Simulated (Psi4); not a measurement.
# Single-point calculation of HfF$_{4}$

HfF$_{4}$, SMILES [F][Hf]([F])([F])[F], computed with MP2/def2-QZVPP, RHF, core potentials def2 (Psi4 1.11).

The geometry was optimised with PBE0/def2-TZVP.

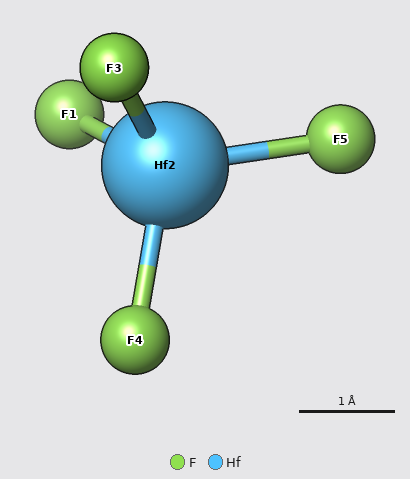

*The structure as given in the input (ball-and-stick view, seen on its broad side; atoms are numbered from 1 in the order of the input). Sticks mark near contacts.*

Bond lengths as drawn: F–Hf 1.90 Å.

**Summary**

- outcome: converged
- total energy: −447.262982 hartree
- SCF energy: −445.797261 hartree
- MP2 energy: −447.262982 hartree
- correlation energy: −1.465721 hartree
- basis functions: 309
- HOMO of the SCF reference: −17.58 eV
- LUMO of the SCF reference: 0.91 eV
- hardware: 2 threads of Intel Xeon (Granite Rapids), 32 GiB of memory available, shared host
- wall time: 6.3 s (CPU time 13 s)
- peak memory: 0.92 GiB

**The input (job.inp)**
```
memory 4400 MB

molecule m {
  0 1
  F     -1.69607077    -0.14673345     3.10867317
  Hf     0.00493407     0.02538469    -0.04282308
  F      3.05221572    -1.85514792     0.14891798
  F     -2.08979143    -1.35514717    -2.60487597
  F      0.75278185     3.44607999    -0.81855188
  units au
  symmetry c1
}

set {
  basis           def2-QZVPP
  scf_type        df
  num_frozen_docc 4
}

E = energy('mp2')
print_variables()
```

Run as:
```bash
psi4 job.inp job.out -n 2
```

**What the program printed**
```
Psi4 1.11 release

   => Loading Basis Set <=

    Name: DEF2-QZVPP
    Role: ORBITAL
    Keyword: BASIS

    !!!  WARNING: ECP capability is in beta. Please check occupations closely.  !!!

         ---------------------------------------------------------
                                   SCF
                              RHF Reference
                        2 Threads,   4196 MiB Core
         ---------------------------------------------------------

  ==> Geometry <==

    Molecular point group: c1
    Full point group: C1

    Geometry (in Bohr), charge = 0, multiplicity = 1:

       Center              X                  Y                   Z               Mass
    ------------   -----------------  -----------------  -----------------  -----------------
         F           -1.700960234534    -0.171191208717     3.151091280087    18.998403162730
         HF           0.000044605466     0.000926931283    -0.000404969913   179.946557000000
         F            3.047326255466    -1.879605678717     0.191336090087    18.998403162730
         F           -2.094680894534    -1.379604928717    -2.562457859913    18.998403162730
         F            0.747892385466     3.421622231283    -0.776133769913    18.998403162730

  Running in c1 symmetry.

  Rotational constants: A =      0.09251  B =      0.09240  C =      0.09232 [cm^-1]
  Rotational constants: A =   2773.40897  B =   2769.99041  C =   2767.72051 [MHz]
  Nuclear repulsion =  203.468470010311961

  Charge       = 0
  Multiplicity = 1
  Electrons    = 48
  Nalpha       = 24
  Nbeta        = 24

  ==> Algorithm <==

  SCF Algorithm Type is DF.
  DIIS enabled.
  MOM disabled.
  Fractional occupation disabled.
  Guess Type is SAD.
  Energy threshold   = 1.00e-08
  Density threshold  = 1.00e-08
  Integral threshold = 1.00e-12

  ==> Primary Basis <==

  Basis Set: DEF2-QZVPP
    Blend: DEF2-QZVPP
    Number of shells: 89
    Number of basis functions: 309
    Number of Cartesian functions: 394
    Spherical Harmonics?: true
    Max angular momentum: 4

  Core potential: DEF2-QZVPP
    Number of shells: 4
    Number of ECP primitives: 10
    Number of ECP core electrons: 60
    Max angular momentum: 3

   => Loading Basis Set <=

    Name: (DEF2-QZVPP AUX)
    Role: JKFIT
    Keyword: DF_BASIS_SCF

  ==> Integral Setup <==

  DFHelper Memory: AOs need 0.358 GiB; user supplied 3.073 GiB.
  SCF_SUBTYPE=INCORE selected. In-core MEM_DF algorithm will be used.
  Using in-core AOs.

  ==> MemDFJK: Density-Fitted J/K Matrices <==

    J tasked:                   Yes
    K tasked:                   Yes
    wK tasked:                   No
    Memory [MiB]:              3147
    Algorithm:                 Core
    Schwarz Cutoff:           1E-12
    Mask sparsity (%):      14.1033
    Fitting Condition:        1E-10

   => Auxiliary Basis Set <=

  Basis Set: (DEF2-QZVPP AUX)
    Blend: DEF2-UNIVERSAL-JKFIT
    Number of shells: 145
    Number of basis functions: 535
    Number of Cartesian functions: 713
    Spherical Harmonics?: true
    Max angular momentum: 6

  Minimum eigenvalue in the overlap matrix is 3.3935323278E-04.
  Reciprocal condition number of the overlap matrix is 6.0777109099E-05.
    Using symmetric orthogonalization.

  ==> Pre-Iterations <==

  SCF Guess: Superposition of Atomic Densities via on-the-fly atomic UHF (no occupation information).

   -------------------------
    Irrep   Nso     Nmo
   -------------------------
     A        309     309
   -------------------------
    Total     309     309
   -------------------------

  ==> Iterations <==

                           Total Energy        Delta E     RMS |[F,P]|

   @DF-RHF iter SAD:  -443.98274107851819   -4.43983e+02   0.00000e+00
   @DF-RHF iter   1:  -445.59690648773966   -1.61417e+00   2.47093e-03 ADIIS/DIIS
   @DF-RHF iter   2:  -445.69375972738925   -9.68532e-02   2.03657e-03 ADIIS/DIIS
   @DF-RHF iter   3:  -445.79658223920387   -1.02823e-01   8.83634e-05 DIIS
   @DF-RHF iter   4:  -445.79723023203178   -6.47993e-04   1.87106e-05 DIIS
   @DF-RHF iter   5:  -445.79725836352441   -2.81315e-05   4.76638e-06 DIIS
   @DF-RHF iter   6:  -445.79726043094763   -2.06742e-06   1.14183e-06 DIIS
   @DF-RHF iter   7:  -445.79726055519359   -1.24246e-07   4.34769e-07 DIIS
   @DF-RHF iter   8:  -445.79726056603903   -1.08454e-08   1.73195e-07 DIIS
   @DF-RHF iter   9:  -445.79726056790821   -1.86918e-09   4.06754e-08 DIIS
   @DF-RHF iter  10:  -445.79726056810017   -1.91960e-10   6.82717e-09 DIIS
  Energy and wave function converged.

  ==> Post-Iterations <==

    Orbital Energies [Eh]
    ---------------------

    Doubly Occupied:

       1A    -26.289961     2A    -26.289938     3A    -26.289933
       4A    -26.289880     5A     -2.991521     6A     -1.724590
       7A     -1.724535     8A     -1.724475     9A     -1.570566
      10A     -1.503446    11A     -1.503383    12A     -1.503306
      13A     -0.692326    14A     -0.692309    15A     -0.692265
      16A     -0.690268    17A     -0.679952    18A     -0.679914
      19A     -0.646460    20A     -0.646452    21A     -0.646427
      22A     -0.646094    23A     -0.646058    24A     -0.646014

    Virtual:

      25A      0.033319    26A      0.089741    27A      0.089819
      28A      0.090022    29A      0.135450    30A      0.135563
      31A      0.158630    32A      0.158689    33A      0.158844
      34A      0.164173    35A      0.234161    36A      0.234182
      37A      0.262430    38A      0.262486    39A      0.262528
      40A      0.386153    41A      0.386190    42A      0.386259
      43A      0.430275    44A      0.430407    45A      0.430491
      46A      0.435643    47A      0.515637    48A      0.515711
      49A      0.515718    50A      0.517863    51A      0.579081
      52A      0.579718    53A      0.579762    54A      0.612964
      55A      0.612975    56A      0.613098    57A      0.639210
      58A      0.674674    59A      0.674821    60A      0.699865
      61A      0.700068    62A      0.700207    63A      0.850297
      64A      0.850394    65A      0.960889    66A      0.960899
      67A      0.960908    68A      0.994192    69A      0.994560
      70A      0.994785    71A      1.008977    72A      1.009107
      73A      1.085032    74A      1.098987    75A      1.099079
      76A      1.100600    77A      1.126585    78A      1.126757
      79A      1.126978    80A      1.181805    81A      1.182139
      82A      1.182163    83A      1.283829    84A      1.284059
      85A      1.284543    86A      1.349809    87A      1.516295
      88A      1.564471    89A      1.564759    90A      1.564946
      91A      1.765565    92A      1.767586    93A      1.768200
      94A      1.824429    95A      1.824726    96A      1.824880
      97A      1.938715    98A      1.978637    99A      1.978653
     100A      1.978671   101A      2.010905   102A      2.011478
     103A      2.017350   104A      2.017500   105A      2.017645
     106A      2.055360   107A      2.055375   108A      2.055400
     109A      2.062244   110A      2.062329   111A      2.164655
     112A      2.164687   113A      2.167852   114A      2.168231
     115A      2.168670   116A      2.343491   117A      2.344238
     118A      2.344328   119A      2.523278   120A      2.523970
     121A      2.527973   122A      2.665025   123A      2.679802
     124A      2.679870   125A      2.680423   126A      2.745654
     127A      2.745758   128A      2.746057   129A      2.889287
     130A      2.889573   131A      2.889909   132A      3.141100
     133A      3.142003   134A      3.142027   135A      3.292966
     136A      3.394423   137A      3.394425   138A      3.430573
     139A      3.430650   140A      3.430738   141A      3.888024
     142A      3.975099   143A      3.975446   144A      3.975685
     145A      4.465660   146A      4.465741   147A      4.465824
     148A      4.510459   149A      4.527747   150A      4.527798
     151A      4.527985   152A      4.543556   153A      4.543624
     154A      4.543692   155A      4.571777   156A      4.616950
     157A      4.617613   158A      4.617884   159A      4.668184
     160A      4.668212   161A      4.668243   162A      4.674285
     163A      4.674564   164A      4.865815   165A      4.910141
     166A      4.910643   167A      4.926121   168A      4.926599
     169A      4.926976   170A      5.046091   171A      5.046150
     172A      5.047318   173A      5.408614   174A      5.408790
     175A      5.409152   176A      5.495355   177A      5.496643
     178A      5.497069   179A      5.553657   180A      5.587784
     181A      5.588005   182A      5.588098   183A      5.705776
     184A      5.706084   185A      5.872708   186A      5.872809
     187A      5.887756   188A      5.887882   189A      5.888203
     190A      6.101934   191A      6.140520   192A      6.140641
     193A      6.140713   194A      6.295198   195A      6.295358
     196A      6.295504   197A      6.919030   198A      6.919238
     199A      6.919670   200A      6.959568   201A      6.959774
     202A      7.079202   203A      7.079892   204A      7.080000
     205A      7.707105   206A      7.792495   207A      7.792637
     208A      7.792802   209A     11.975570   210A     11.975590
     211A     11.975609   212A     11.979750   213A     11.979779
     214A     11.979797   215A     11.979895   216A     11.984363
     217A     11.984385   218A     11.984423   219A     11.985258
     220A     11.985304   221A     11.987057   222A     11.987062
     223A     11.987069   224A     11.987828   225A     11.993998
     226A     11.994005   227A     11.994051   228A     11.994089
     229A     11.994090   230A     11.994660   231A     11.994690
     232A     11.994698   233A     12.004940   234A     12.004987
     235A     12.005012   236A     12.027605   237A     12.027635
     238A     12.027779   239A     12.027819   240A     12.027945
     241A     12.048605   242A     12.061558   243A     12.061592
     244A     12.061789   245A     15.264053   246A     15.270703
     247A     15.270742   248A     15.270788   249A     15.277783
     250A     15.277806   251A     15.277854   252A     15.304702
     253A     15.316533   254A     15.316875   255A     15.316945
     256A     15.317275   257A     15.317309   258A     15.317407
     259A     15.331938   260A     15.332042   261A     15.417043
     262A     15.417295   263A     15.450714   264A     15.451066
     265A     15.451216   266A     15.539820   267A     15.539869
     268A     15.539984   269A     15.568023   270A     15.574348
     271A     15.574397   272A     15.574955   273A     15.877291
     274A     15.877454   275A     15.877578   276A     16.204688
     277A     16.580802   278A     16.581622   279A     16.581899
     280A     16.629346   281A     16.629464   282A     16.629495
     283A     16.717607   284A     16.717814   285A     16.841352
     286A     16.841404   287A     16.846544   288A     16.846678
     289A     16.846922   290A     17.047924   291A     17.048617
     292A     17.048707   293A     17.166274   294A     17.171645
     295A     17.171700   296A     17.171781   297A     44.077982
     298A     44.083493   299A     44.092283   300A     55.398971
     301A     55.399080   302A     55.399207   303A     55.663844
     304A     81.427035   305A    288.585515   306A    288.585675
     307A    288.585863   308A    288.909688   309A    743.268505

    Final Occupation by Irrep:
              A
    DOCC [    24 ]
    NA   [    24 ]
    NB   [    24 ]

  @DF-RHF Final Energy:  -445.79726056810017

   => Energetics <=

    Nuclear Repulsion Energy =            203.4684700103119610
    One-Electron Energy =               -1043.7113122526543521
    Two-Electron Energy =                 394.4455816742421916
    Total Energy =                       -445.7972605681001710

Computation Completed

Properties will be evaluated at   0.000000,   0.000000,   0.000000 [a0]

Properties computed using the SCF density matrix

 Multipole Moments:

 ------------------------------------------------------------------------------------
     Multipole            Electronic (a.u.)      Nuclear  (a.u.)        Total (a.u.)
 ------------------------------------------------------------------------------------

 L = 1.  Multiply by 2.5417464519 to convert [e a0] to [Debye]
 Dipole X            :          0.0032077           -0.0032671           -0.0000594
 Dipole Y            :          0.0741448           -0.0678931            0.0062517
 Dipole Z            :         -0.0321848            0.0296620           -0.0025228
 Magnitude           :                                                    0.0067418

 ------------------------------------------------------------------------------------

	total time  =          3 seconds =       0.05 minutes

  //>>>>>>>>>>>>>>>>>>>>>>>>>>>>>>>>>>>//
  //               DFMP2               //
  //<<<<<<<<<<<<<<<<<<<<<<<<<<<<<<<<<<<//

   => Loading Basis Set <=

    Name: (DEF2-QZVPP AUX)
    Role: RIFIT
    Keyword: DF_BASIS_MP2

	 --------------------------------------------------------
	                          DF-MP2
	      2nd-Order Density-Fitted Moller-Plesset Theory
	              RMP2 Wavefunction,   2 Threads

	 --------------------------------------------------------

   => Auxiliary Basis Set <=

  Basis Set: (DEF2-QZVPP AUX)
    Blend: DEF2-QZVPP-RI
    Number of shells: 178
    Number of basis functions: 816
    Number of Cartesian functions: 1155
    Spherical Harmonics?: true
    Max angular momentum: 6

	 --------------------------------------------------------
	                 NBF =   309, NAUX =   816
	 --------------------------------------------------------
	   CLASS    FOCC     OCC    AOCC    AVIR     VIR    FVIR
	   PAIRS       4      24      20     285     285       0
	 --------------------------------------------------------

	-----------------------------------------------------------
	 ==================> DF-MP2 Energies <====================
	-----------------------------------------------------------
	 Reference Energy          =    -445.7972605681001710 [Eh]
	 Singles Energy            =      -0.0000000000000000 [Eh]
	 Same-Spin Energy          =      -0.3888894408063581 [Eh]
	 Opposite-Spin Energy      =      -1.0768316057457135 [Eh]
	 Correlation Energy        =      -1.4657210465520716 [Eh]
	 Total Energy              =    -447.2629816146522330 [Eh]
	-----------------------------------------------------------
	 ================> DF-SCS-MP2 Energies <==================
	-----------------------------------------------------------
	 SCS Same-Spin Scale       =       0.3333333333333333 [-]
	 SCS Opposite-Spin Scale   =       1.2000000000000000 [-]
	 SCS Same-Spin Energy      =      -0.1296298136021194 [Eh]
	 SCS Opposite-Spin Energy  =      -1.2921979268948560 [Eh]
	 SCS Correlation Energy    =      -1.4218277404969755 [Eh]
	 SCS Total Energy          =    -447.2190883085971222 [Eh]
	-----------------------------------------------------------

	total time  =          2 seconds =       0.03 minutes

  Variable Map:
  ----------------------------------------------------------------------------
  "CURRENT CORRELATION ENERGY"           =>      -1.465721046552
  "CURRENT ENERGY"                       =>    -447.262981614652
  "CURRENT REFERENCE ENERGY"             =>    -445.797260568100
  "CUSTOM SCS-MP2 CORRELATION ENERGY"    =>      -1.421827740497
  "CUSTOM SCS-MP2 TOTAL ENERGY"          =>    -447.219088308597
  "DD SOLVATION ENERGY"                  =>       0.000000000000
  "HF KINETIC ENERGY"                    =>     414.387539676039
  "HF POTENTIAL ENERGY"                  =>    -860.184800244139
  "HF TOTAL ENERGY"                      =>    -445.797260568100
  "HF VIRIAL RATIO"                      =>       2.075797937642
  "MP2 CORRELATION ENERGY"               =>      -1.465721046552
  "MP2 DOUBLES ENERGY"                   =>      -1.465721046552
  "MP2 OPPOSITE-SPIN CORRELATION ENERGY" =>      -1.076831605746
  "MP2 SAME-SPIN CORRELATION ENERGY"     =>      -0.388889440806
  "MP2 SINGLES ENERGY"                   =>      -0.000000000000
  "MP2 TOTAL ENERGY"                     =>    -447.262981614652
  "NUCLEAR REPULSION ENERGY"             =>     203.468470010312
  "ONE-ELECTRON ENERGY"                  =>   -1043.711312252654
  "PCM POLARIZATION ENERGY"              =>       0.000000000000
  "PE ENERGY"                            =>       0.000000000000
  "SCF ITERATION ENERGY"                 =>    -445.797260568100
  "SCF ITERATIONS"                       =>      10.000000000000
  "SCF TOTAL ENERGY"                     =>    -445.797260568100
  "SCS-MP2 CORRELATION ENERGY"           =>      -1.421827740497
  "SCS-MP2 TOTAL ENERGY"                 =>    -447.219088308597
  "TWO-ELECTRON ENERGY"                  =>     394.445581674242

  Array Variable Map:
  ----------------------------------------------------------------------------
  "CURRENT DIPOLE"                       =>      -0.000059419671 ... -0.002522806208 1 by 3
  "SCF DIPOLE"                           =>      -0.000059419671 ... -0.002522806208 1 by 3
  "SCF TOTAL ENERGIES"                   =>    -443.982741078518 ... -445.797260568100 1 by 11

    Psi4 run time: 0:00:05.22
```

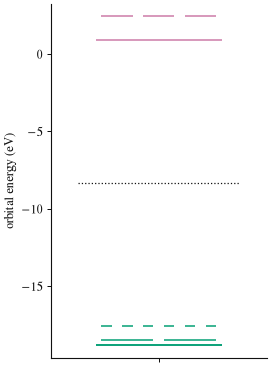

*Orbital energies near the frontier (SCF reference); the dotted line parts filled from empty levels, and levels within 0.02 eV of each other stand side by side.*

Highest filled −17.58 eV, lowest empty 0.91 eV, 18.49 eV apart.
